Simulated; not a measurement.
# KHf: a trial structure relaxed

Aim: relax KHf from this start, caesium chloride type (Pm-3m, No. 221), and see where it ends.

Program: an electronic-structure code. Level of theory: DFT PBE, scalar-relativistic, plane waves, PAW. These are calculated values, not measurements.

## 1. The structure to begin with

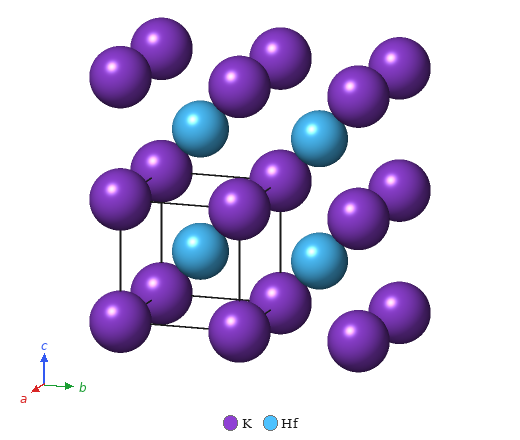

Start, viewed slightly off an axis; potassium purple, hafnium blue. 1×2×2 cells are drawn. Atoms on the faces are drawn again on the opposite ones.

As a file:

```cif
data_structure
_symmetry_space_group_name_H-M 'P 1'
_symmetry_Int_Tables_number 1
_cell_length_a 3.8646
_cell_length_b 3.8646
_cell_length_c 3.8646
_cell_angle_alpha 90.000
_cell_angle_beta 90.000
_cell_angle_gamma 90.000
_cell_volume 57.72
loop_
_atom_site_label
_atom_site_type_symbol
_atom_site_fract_x
_atom_site_fract_y
_atom_site_fract_z
_atom_site_occupancy
K1 K 0.00000 0.00000 0.00000 1
Hf1 Hf 0.50000 0.50000 0.50000 1
```

## 2. Probe: one point at the start

File input.yaml:

```yaml
crystal:
  lattice:
    - [3.8645690162, 0.0, 0.0]
    - [0.0, 3.8645690162, 0.0]
    - [0.0, 0.0, 3.8645690162]
  atoms:
    - { symbol: K, position: [0.0, 0.0, 0.0] }
    - { symbol: Hf, position: [0.5, 0.5, 0.5] }
basis:
  ecutwfc: 420
kpoints:
  mp_grid: { grid: [6, 6, 6] }
hamiltonian:
  xc: pbe
scf:
  occupations: { method: gaussian, width: 0.1 }
  lower_state_search: "off"
output:
  forces: true
  stress: true
  eigenvalues: true
```

On the command line:

```
dft run input.yaml --threads 1 --pin off --max-ram 2560MiB --backend cpu --events-out ev --progress --plain --runs-dir out
```

What it wrote, shortened:

```text
[...]
SCF converged after 7 iterations
Free energy (F): -17255.615115 eV
[...]
E sigma→0 (E₀):  -17255.614042 eV
Entropy (-TS):   -0.002146 eV (-1.073 meV/atom)
Fermi energy:    10.946578 eV
[...]
--- Forces (eV/Å), atoms counted from 1 ---
  atom   1  K     -0.00000000    -0.00000000    -0.00000000
  atom   2  Hf     0.00000000    -0.00000000     0.00000000
[...]
--- Stress (GPa, compression-positive) ---
        3.147149       0.000000       0.000000
       -0.000000       3.147149      -0.000000
        0.000000       0.000000       3.147149
  P = ⅓ Tr σ = 3.1471 GPa (31.471 kbar)
--- Band table (eV; the first three rows and the last of 20) ---
  k-point 0: bands = ["-52.1916", "-20.7617", "-20.7617", "-20.7617", "-19.4485", "-2.9407", "-2.9407", "-2.9407", "-2.2012", "-2.1726", "-2.1726", "-2.1726", "-2.1358", "-2.1358", "-2.1358", "6.0862", "9.7220", "9.7220", "12.7786", "12.7786", "12.7786", "16.9696"]
[...]
```

Run time: 2 s. Hardware: 1 thread of Intel Xeon Platinum 8259CL at 2.50GHz (Skylake/Cascade Lake), shared host; peak memory 0.35 GiB.

Read-out: pressure 3.1 GPa, largest force 0.00 eV/Å, gap on this mesh none (metal). The gap decides the next run's mesh: 14×14×14 points.

## 3. The relaxation

Edit input.yaml of step 2 so:

```diff
@@ -11,3 +11,3 @@
 kpoints:
-  mp_grid: { grid: [6, 6, 6] }
+  mp_grid: { grid: [14, 14, 14] }
 hamiltonian:
@@ -16,3 +16,2 @@
   occupations: { method: gaussian, width: 0.1 }
-  lower_state_search: "off"
 output:
@@ -21 +20,6 @@
   eigenvalues: true
+relax:
+  adjacent_minimum: "off"
+  f_tol: 0.01
+  max_steps: 80
+  cell: { stress_tol: 0.05 }
```

On the command line:

```
dft run input.yaml --threads 1 --pin off --max-ram 2560MiB --backend cpu --events-out ev --progress --plain --runs-dir out
```

What it wrote:

```text
Warning: RAYON_NUM_THREADS=1 ignored (pool sized by the plan → 1); use --threads N
Engine: dft, x86_64-unknown-linux-gnu
Pseudopotentials: kind: paw
Pseudopotential: K, paw, valence charge 9, recommended cutoff 420 eV (normal), K.paw
Pseudopotential: Hf, paw, valence charge 26, recommended cutoff 420 eV (normal), Hf.paw
Functional definition: PBE
  parameter kappa = 0.804
  parameter beta = 0.06672455060314922
  exchange = pbe_x(kappa = kappa, mu = beta*pi^2/3)
  correlation = pbe_c(beta = beta)
Crystal: 2 atoms, lattice volume = 57.717 Å³
Basis set: ecut = 420 eV, 1141 PW (Γ), exchange–correlation on 54×54×54 points (8 copies of the dense FFT grid, shifted against one another)
Bands: 22, of which v1, the nominal top of the filled ones, is band 18 counted from 1 (17 counted from 0)
Symmetry: 48 space group operations
Space group: Pm-3m (ITA 221), of the structure as read, at distance tolerance 3.9e-5 Å
k-points: 120 of 2744
Non-local potential: K, projectors of the file, l = 0: 3, l = 1: 2, l = 2: 2
Non-local potential: Hf, projectors of the file, l = 0: 3, l = 1: 2, l = 2: 2, l = 3: 3
PAW form: soft (Blöchl's): semilocal exchange-correlation on the pseudo side does not see the compensation charge
PAW one-centre angular grid: K, 110 points (default); XC on 64 Gauss nodes
PAW one-centre angular grid: Hf, 590 points (default); XC on 64 Gauss nodes
Initial density: superposition of atomic densities (neutral atoms: chi_scale 0, normalization atom), corrected by the library's trained network
Initial wavefunctions: pseudopotential atomic-orbital guess
Functional: x = pbe(κ = 0.804, μ = 0.2195149727645171), c = pbe(β = 0.06672455060314922)
SCF iter   1: F=—  HF=-17255.598178 eV  |F-HF|=—  |Δ(HF+E_count)|=         —  Δρ=4.86e-3  dr2=2.13e-2  ethr=1.77e-3  ⟨swp⟩=5.6  Hψ=11267  notcnv=0
preconditioner: auto → Kerker (q_TF=auto, 2.510 Å⁻¹)  [metal: Δε(μ)=0.024 eV  Ē_g=12.481 eV  σ=0.100 eV  W_gap=0.13  n_scr=18 (ndim 8)  ℏωp=24.4 eV  f_vac=0.000  D(μ)=1.11/eV (n_scr^D=6)]
SCF iter   2: F=—  HF=-17255.594670 eV  |F-HF|=—  |Δ(HF+E_count)|=   3.51e-3  Δρ=2.90e-3  dr2=9.00e-3  ethr=6.08e-5  ⟨swp⟩=1.0  Hψ=3601  notcnv=0
SCF iter   3: F=—  HF=-17255.592245 eV  |F-HF|=—  |Δ(HF+E_count)|=   2.43e-3  Δρ=8.40e-4  dr2=7.56e-4  ethr=2.57e-5  ⟨swp⟩=2.2  Hψ=3771  notcnv=0
SCF iter   4: F=—  HF=-17255.591765 eV  |F-HF|=—  |Δ(HF+E_count)|=   4.80e-4  Δρ=6.09e-4  dr2=2.39e-4  ethr=2.16e-6  ⟨swp⟩=2.0  Hψ=4732  notcnv=0
SCF iter   5: F=—  HF=-17255.591705 eV  |F-HF|=—  |Δ(HF+E_count)|=   5.99e-5  Δρ=1.40e-4  dr2=1.04e-5  ethr=6.82e-7  ⟨swp⟩=2.0  Hψ=3674  notcnv=0
SCF iter   6: F=—  HF=-17255.591668 eV  |F-HF|=—  |Δ(HF+E_count)|=   3.72e-5  Δρ=4.10e-5  dr2=7.15e-7  ethr=2.98e-8  ⟨swp⟩=2.0  Hψ=4640  notcnv=0
SCF iter   7: F=-17255.591668 eV  HF=-17255.591668 eV  |F-HF|=2.71e-8  |Δ(HF+E_count)|=   5.83e-8  Δρ=1.22e-5  dr2=4.63e-8  ethr=2.86e-10  ⟨swp⟩=5.8  Hψ=12453  notcnv=0
SCF 1 converged in 7 iterations: F = -17255.591668 eV  dr2 = 4.63e-8
relax step   1: F+E_penalty+E_count = -17255.59166775 eV  Δ(F+E_penalty+E_count) = +0.000e0 eV  max|allowed force component| = 2.460e-29 eV/Å  Δτ_max = 0.0000 Å  P = +3.275 GPa  Ω = 57.717 Å³  (7 SCF iters, dr2 threshold 1.00e-7 eV, accepted)
Crystal: 2 atoms, lattice volume = 62.360 Å³
Basis set: ecut = 420 eV, 1213 PW (Γ), exchange–correlation on 54×54×54 points (8 copies of the dense FFT grid, shifted against one another)
Initial density: handed on by an earlier stage of this run
Initial wavefunctions: those handed on with the density
iter 1 solved again at ethr=8.26e-6 eV; its pass at ethr=3.10e-3 eV (dr2=2.89e-3 eV) is discarded
SCF iter   1: F=—  HF=-17255.648674 eV  |F-HF|=—  |Δ(HF+E_count)|=         —  Δρ=1.92e-3  dr2=3.02e-3  ethr=8.26e-6  ⟨swp⟩=2.3  Hψ=17198  notcnv=0
preconditioner: auto → Kerker (q_TF=auto, 2.478 Å⁻¹)  [metal: Δε(μ)=0.026 eV  Ē_g=12.478 eV  σ=0.100 eV  W_gap=0.15  n_scr=18 (ndim 8)  ℏωp=23.5 eV  f_vac=0.000  D(μ)=1.41/eV (n_scr^D=6)]
SCF iter   2: F=—  HF=-17255.648409 eV  |F-HF|=—  |Δ(HF+E_count)|=   2.65e-4  Δρ=1.30e-3  dr2=1.52e-3  ethr=8.26e-6  ⟨swp⟩=1.1  Hψ=2836  notcnv=0
SCF iter   3: F=—  HF=-17255.648367 eV  |F-HF|=—  |Δ(HF+E_count)|=   4.15e-5  Δρ=4.44e-4  dr2=1.65e-4  ethr=4.34e-6  ⟨swp⟩=2.0  Hψ=4057  notcnv=0
SCF iter   4: F=—  HF=-17255.648203 eV  |F-HF|=—  |Δ(HF+E_count)|=   1.65e-4  Δρ=2.76e-4  dr2=3.99e-5  ethr=4.70e-7  ⟨swp⟩=2.0  Hψ=4752  notcnv=0
SCF iter   5: F=—  HF=-17255.648135 eV  |F-HF|=—  |Δ(HF+E_count)|=   6.76e-5  Δρ=7.32e-5  dr2=3.13e-6  ethr=1.14e-7  ⟨swp⟩=2.0  Hψ=4500  notcnv=0
SCF iter   6: F=—  HF=-17255.648135 eV  |F-HF|=—  |Δ(HF+E_count)|=   6.77e-8  Δρ=3.53e-5  dr2=6.86e-7  ethr=8.95e-9  ⟨swp⟩=2.0  Hψ=4074  notcnv=0
SCF iter   7: F=-17255.648135 eV  HF=-17255.648135 eV  |F-HF|=1.01e-9  |Δ(HF+E_count)|=   1.98e-7  Δρ=6.46e-6  dr2=2.55e-8  ethr=5.71e-10  ⟨swp⟩=5.9  Hψ=11913  notcnv=0
SCF 2 converged in 7 iterations: F = -17255.648135 eV  dr2 = 2.55e-8
relax step   2: F+E_penalty+E_count = -17255.64813522 eV  Δ(F+E_penalty+E_count) = -5.647e-2 eV  max|allowed force component| = 2.978e-29 eV/Å  Δτ_max = 0.0000 Å  P = +0.803 GPa  Ω = 62.360 Å³  energy of the carried Pulay correction = -4.288e-4 eV  (7 SCF iters, dr2 threshold 2.00e-7 eV, accepted)
Crystal: 2 atoms, lattice volume = 64.032 Å³
Basis set: ecut = 420 eV, 1237 PW (Γ), exchange–correlation on 54×54×54 points (8 copies of the dense FFT grid, shifted against one another)
iter 1 solved again at ethr=8.83e-7 eV; its pass at ethr=3.10e-3 eV (dr2=3.09e-4 eV) is discarded
SCF iter   1: F=—  HF=-17255.652775 eV  |F-HF|=—  |Δ(HF+E_count)|=         —  Δρ=6.35e-4  dr2=3.18e-4  ethr=8.83e-7  ⟨swp⟩=2.5  Hψ=17355  notcnv=0
preconditioner: auto → Kerker (q_TF=auto, 2.467 Å⁻¹)  [metal: Δε(μ)=0.026 eV  Ē_g=12.423 eV  σ=0.100 eV  W_gap=0.14  n_scr=18 (ndim 8)  ℏωp=23.2 eV  f_vac=0.000  D(μ)=1.55/eV (n_scr^D=6)]
SCF iter   2: F=—  HF=-17255.652757 eV  |F-HF|=—  |Δ(HF+E_count)|=   1.82e-5  Δρ=4.23e-4  dr2=1.49e-4  ethr=8.83e-7  ⟨swp⟩=2.0  Hψ=4250  notcnv=0
SCF iter   3: F=—  HF=-17255.652698 eV  |F-HF|=—  |Δ(HF+E_count)|=   5.93e-5  Δρ=1.57e-4  dr2=2.15e-5  ethr=4.26e-7  ⟨swp⟩=2.3  Hψ=4101  notcnv=0
SCF iter   4: F=—  HF=-17255.652680 eV  |F-HF|=—  |Δ(HF+E_count)|=   1.81e-5  Δρ=7.59e-5  dr2=3.82e-6  ethr=6.15e-8  ⟨swp⟩=2.0  Hψ=4757  notcnv=0
SCF iter   5: F=—  HF=-17255.652679 eV  |F-HF|=—  |Δ(HF+E_count)|=   7.20e-7  Δρ=1.67e-5  dr2=1.98e-7  ethr=5.71e-10  ⟨swp⟩=4.3  Hψ=12554  notcnv=0
SCF iter   6: F=-17255.652679 eV  HF=-17255.652679 eV  |F-HF|=2.49e-8  |Δ(HF+E_count)|=   2.04e-9  Δρ=7.09e-6  dr2=3.48e-8  ethr=5.65e-10  ⟨swp⟩=4.1  Hψ=9495  notcnv=0
SCF 3 converged in 6 iterations: F = -17255.652679 eV  dr2 = 3.48e-8
relax step   3: F+E_penalty+E_count = -17255.65267899 eV  Δ(F+E_penalty+E_count) = -4.544e-3 eV  max|allowed force component| = 1.288e-29 eV/Å  Δτ_max = 0.0000 Å  P = +0.111 GPa  Ω = 64.032 Å³  energy of the carried Pulay correction = -5.752e-4 eV  (6 SCF iters, dr2 threshold 2.00e-7 eV, accepted)
Crystal: 2 atoms, lattice volume = 64.309 Å³
iter 1 solved again at ethr=3.88e-8 eV; its pass at ethr=3.10e-3 eV (dr2=1.36e-5 eV) is discarded
SCF iter   1: F=—  HF=-17255.652818 eV  |F-HF|=—  |Δ(HF+E_count)|=         —  Δρ=1.02e-4  dr2=8.46e-6  ethr=3.88e-8  ⟨swp⟩=3.4  Hψ=16223  notcnv=0
preconditioner: auto → Kerker (q_TF=auto, 2.465 Å⁻¹)  [metal: Δε(μ)=0.025 eV  Ē_g=12.407 eV  σ=0.100 eV  W_gap=0.14  n_scr=18 (ndim 8)  ℏωp=23.2 eV  f_vac=0.000  D(μ)=1.57/eV (n_scr^D=6)]
SCF iter   2: F=—  HF=-17255.652755 eV  |F-HF|=—  |Δ(HF+E_count)|=   6.30e-5  Δρ=6.81e-5  dr2=3.99e-6  ethr=2.42e-8  ⟨swp⟩=1.0  Hψ=2711  notcnv=0
SCF iter   3: F=—  HF=-17255.652755 eV  |F-HF|=—  |Δ(HF+E_count)|=   1.72e-7  Δρ=2.13e-5  dr2=3.98e-7  ethr=1.14e-8  ⟨swp⟩=2.1  Hψ=3978  notcnv=0
SCF iter   4: F=—  HF=-17255.652755 eV  |F-HF|=—  |Δ(HF+E_count)|=   5.45e-7  Δρ=1.28e-5  dr2=1.25e-7  ethr=1.14e-9  ⟨swp⟩=2.0  Hψ=4827  notcnv=0
SCF iter   5: F=—  HF=-17255.652755 eV  |F-HF|=—  |Δ(HF+E_count)|=   2.46e-8  Δρ=2.79e-6  dr2=6.00e-9  ethr=8.83e-11  ⟨swp⟩=4.0  Hψ=11986  notcnv=0
SCF iter   6: F=-17255.652755 eV  HF=-17255.652755 eV  |F-HF|=2.65e-9  |Δ(HF+E_count)|=   5.89e-9  Δρ=1.36e-6  dr2=1.49e-9  ethr=1.71e-11  ⟨swp⟩=4.0  Hψ=9250  notcnv=0
SCF 4 converged in 6 iterations: F = -17255.652755 eV  dr2 = 1.49e-9
relax step   4: F+E_penalty+E_count = -17255.65275475 eV  Δ(F+E_penalty+E_count) = -7.576e-5 eV  max|allowed force component| = 3.721e-29 eV/Å  Δτ_max = 0.0000 Å  P = +0.005 GPa  Ω = 64.309 Å³  energy of the carried Pulay correction = -5.991e-4 eV  (6 SCF iters, dr2 threshold 3.09e-8 eV, accepted)
Initial wavefunctions: pseudopotential atomic-orbital guess (no wavefunctions were taken with the density)
iter 1 solved again at ethr=1.36e-8 eV; its pass at ethr=3.10e-3 eV (dr2=4.75e-6 eV) is discarded
SCF iter   1: F=—  HF=-17255.653372 eV  |F-HF|=—  |Δ(HF+E_count)|=         —  Δρ=1.16e-4  dr2=1.21e-6  ethr=1.36e-8  ⟨swp⟩=3.6  Hψ=19364  notcnv=0
preconditioner: auto → Kerker (q_TF=auto, 2.465 Å⁻¹)  [metal: Δε(μ)=0.025 eV  Ē_g=12.405 eV  σ=0.100 eV  W_gap=0.14  n_scr=18 (ndim 8)  ℏωp=23.2 eV  f_vac=0.000  D(μ)=1.57/eV (n_scr^D=6)]
SCF iter   2: F=—  HF=-17255.653309 eV  |F-HF|=—  |Δ(HF+E_count)|=   6.29e-5  Δρ=6.19e-5  dr2=6.15e-7  ethr=3.46e-9  ⟨swp⟩=2.0  Hψ=4756  notcnv=0
SCF iter   3: F=—  HF=-17255.653309 eV  |F-HF|=—  |Δ(HF+E_count)|=   4.10e-8  Δρ=3.81e-5  dr2=1.56e-7  ethr=1.76e-9  ⟨swp⟩=2.0  Hψ=4490  notcnv=0
SCF iter   4: F=—  HF=-17255.653309 eV  |F-HF|=—  |Δ(HF+E_count)|=   1.52e-7  Δρ=4.07e-6  dr2=2.36e-9  ethr=4.47e-10  ⟨swp⟩=2.1  Hψ=4554  notcnv=0
SCF iter   5: F=—  HF=-17255.653309 eV  |F-HF|=—  |Δ(HF+E_count)|=   2.84e-9  Δρ=6.20e-7  dr2=1.65e-10  ethr=6.74e-12  ⟨swp⟩=2.0  Hψ=4748  notcnv=0
SCF iter   6: F=—  HF=-17255.653309 eV  |F-HF|=—  |Δ(HF+E_count)|=  4.37e-11  Δρ=9.98e-8  dr2=7.18e-12  ethr=1.00e-12  ⟨swp⟩=5.7  Hψ=11402  notcnv=0
SCF iter   7: F=-17255.653309 eV  HF=-17255.653309 eV  |F-HF|=1.46e-11  |Δ(HF+E_count)|=    0.00e0  Δρ=4.18e-8  dr2=1.89e-12  ethr=1.00e-12  ⟨swp⟩=4.7  Hψ=9576  notcnv=0
SCF 5 converged in 7 iterations: F = -17255.653309 eV  dr2 = 1.89e-12
relax step   5: F+E_penalty+E_count = -17255.65330923 eV  Δ(F+E_penalty+E_count) = -5.545e-4 eV  max|allowed force component| = 3.418e-29 eV/Å  Δτ_max = 0.0000 Å  P = +0.003 GPa  Ω = 64.309 Å³  stress off target by 2.65e-3 GPa  SCF on the basis re-selected at this cell (its energy is not comparable with the rows above)  (7 SCF iters)
basis re-selected at this cell: Δ(F+E_penalty+E_count) = -5.545e-4 eV, ΔP = -0.002 GPa vs the last step (what re-selecting the basis moved, of the pressure what is left beyond the Pulay correction that the steps carried, after the strain that the cell walked since its last selection, with what the two solves' SCF thresholds leave and, on support functions, any second-order correction that the steps lacked; it is no measure of the basis error at this ecutwfc). This SCF's stress stands 2.65e-3 GPa from its target on what of the cell is left free (relax.cell.stress_tol is 5.00e-2 GPa) and its largest allowed force component is 3.42e-29 eV/Å (relax.f_tol is 1.00e-2 eV/Å): within both
SCF converged after 7 iterations
Free energy (F): -17255.653309 eV
Harris-Foulkes:  -17255.653309 eV  (|F-HF|=1.46e-11)
Internal energy: -17255.645452 eV  (E = F + TS)
E sigma→0 (E₀):  -17255.649380 eV
Entropy (-TS):   -0.007858 eV (-3.929 meV/atom)
Fermi energy:    9.528295 eV
--- Per-component energies (eV) ---
  E_band       = -320.764471
  E_kinetic    = 674.258217
  E_local      = -7315.074832  (includes V_loc(G=0)·N_el)
  E_nonlocal   = -1231.393745
  E_hartree    = 3291.565197
  E_xc         = -432.155056
  E_vxc        = -426.865572  (∫ρ·V_xc dr)
  E_paw        = -7708.600288  (= ΣΔE_a)
  E_vpaw       = 1395.181043  (= ΣTr[D̂ρ^β])
  E_aug_tail   = -0.000004  (compensation charges beyond the density's cutoff)
  E_ewald      = -4534.244940
  E_smearing   = -0.007858  (= −TS)
  E_closure    = 0.000000  (closes the sum)
  Σ components = -17255.653309   (vs F -17255.653309, Δ=0.00e0)
--- Forces (eV/Å), atoms counted from 1 ---
  atom   1  K     -0.00000000     0.00000000    -0.00000000
  atom   2  Hf     0.00000000    -0.00000000    -0.00000000
  max |Σ_I F_I| component: 6.63e-29 eV/Å
--- Stress (GPa, compression-positive) ---
        0.002646       0.000000      -0.000000
        0.000000       0.002646      -0.000000
       -0.000000      -0.000000       0.002646
  P = ⅓ Tr σ = 0.0026 GPa (0.026 kbar)
--- Band table (eV; the first three rows and the last of 120) ---
  k-point 0: bands = ["-53.7778", "-22.3371", "-22.3371", "-22.3371", "-20.8006", "-4.3037", "-4.3037", "-4.3037", "-3.7863", "-3.7576", "-3.7576", "-3.7576", "-3.7247", "-3.7247", "-3.7247", "4.8893", "8.5624", "8.5624", "11.2009", "11.2009", "11.2009", "15.3613"]
  k-point 1: bands = ["-53.7777", "-22.3390", "-22.3370", "-22.3370", "-20.7995", "-4.3166", "-4.3029", "-4.3029", "-3.7864", "-3.7577", "-3.7576", "-3.7576", "-3.7254", "-3.7249", "-3.7249", "4.9566", "8.5876", "8.5978", "11.1676", "11.1676", "11.2131", "15.0141"]
  k-point 2: bands = ["-53.7777", "-22.3443", "-22.3366", "-22.3366", "-20.7964", "-4.3525", "-4.3007", "-4.3007", "-3.7865", "-3.7578", "-3.7573", "-3.7573", "-3.7270", "-3.7255", "-3.7255", "5.1538", "8.6605", "8.6927", "11.0773", "11.0773", "11.2477", "14.3597"]
  k-point 119: bands = ["-53.7761", "-22.3626", "-22.3626", "-22.3626", "-20.7619", "-4.4752", "-4.4752", "-4.4752", "-3.7880", "-3.7547", "-3.7547", "-3.7547", "-3.7329", "-3.7329", "-3.7329", "9.5002", "9.5002", "9.5002", "10.7343", "10.7343", "10.7343", "11.9821"]
--- Relaxed structure (4 steps of the walk, 4 accepted, 1 SCFs on fresh bases) ---
  F+E_penalty+E_count = -17255.65330923 eV   max|allowed force component| = 3.418e-29 eV/Å   (the final SCF, on the basis selected at the relaxed cell)
  cell:  # Å, volume = 64.3094 Å³
    - [4.006436047182572, 4.172848212839011e-34, -5.135813185032629e-34]
    - [-3.5308715647099323e-34, 4.006436047182572, 6.419766481290786e-35]
    - [-5.135813185032629e-34, 6.419766481290786e-35, 4.006436047182572]
  atoms:
    - { symbol: K, position: [3.478107394064911e-35, 2.1884530061696567e-38, -3.0216790420239897e-47] }
    - { symbol: Hf, position: [0.49999999999999994, 0.49999999999999994, 0.49999999999999994] }
```

It took 63 s on 1 thread of Intel Xeon Platinum 8259CL at 2.50GHz (Skylake/Cascade Lake), shared host; peak memory 0.51 GiB.

Relaxation path:

```
step  energy from step 1 (eV/cell)  largest force component (eV/Å)  pressure (GPa)  volume (Å³)
   1                        0.0000                          0.0000            3.27        57.72
   2                       -0.0565                          0.0000            0.80        62.36
   3                       -0.0610                          0.0000            0.11        64.03
   4                       -0.0611                          0.0000            0.00        64.31
   5                       -0.0616                          0.0000            0.00        64.31
```

Step 1 is the start. Step 5 repeats the geometry before it on a plane-wave basis chosen anew for that cell, so its energy need not be comparable with the rows above.

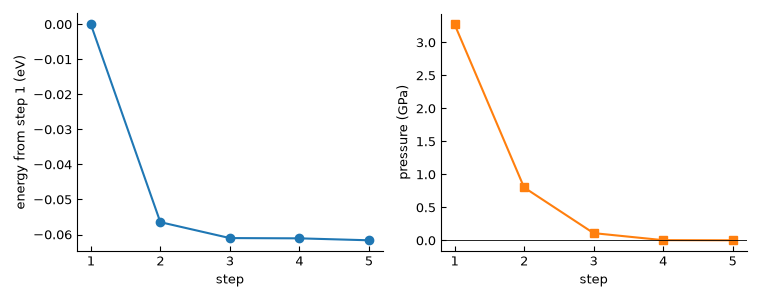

Energy and pressure along the relaxation.

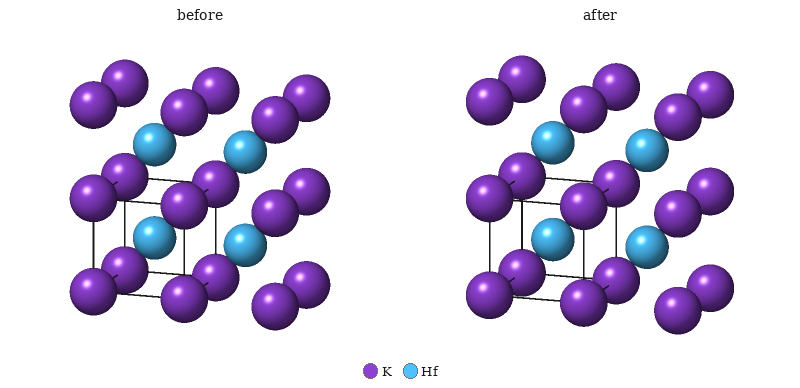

Before and after, at one scale.

|  | before | after | change |
| --- | --- | --- | --- |
| a (Å) | 3.865 | 4.006 | +3.7 % |
| b (Å) | 3.865 | 4.006 | +3.7 % |
| c (Å) | 3.865 | 4.006 | +3.7 % |
| volume (Å³/atom) | 28.86 | 32.15 | +11.4 % |
| shortest distance (Å) | 3.347 | 3.470 | +3.7 % |
| space group (0.01 Å) | Pm-3m | Pm-3m | same |

The run keeps the 48 symmetry operations of the start, so it could not have lowered the symmetry.

[end of part 1 of 2]
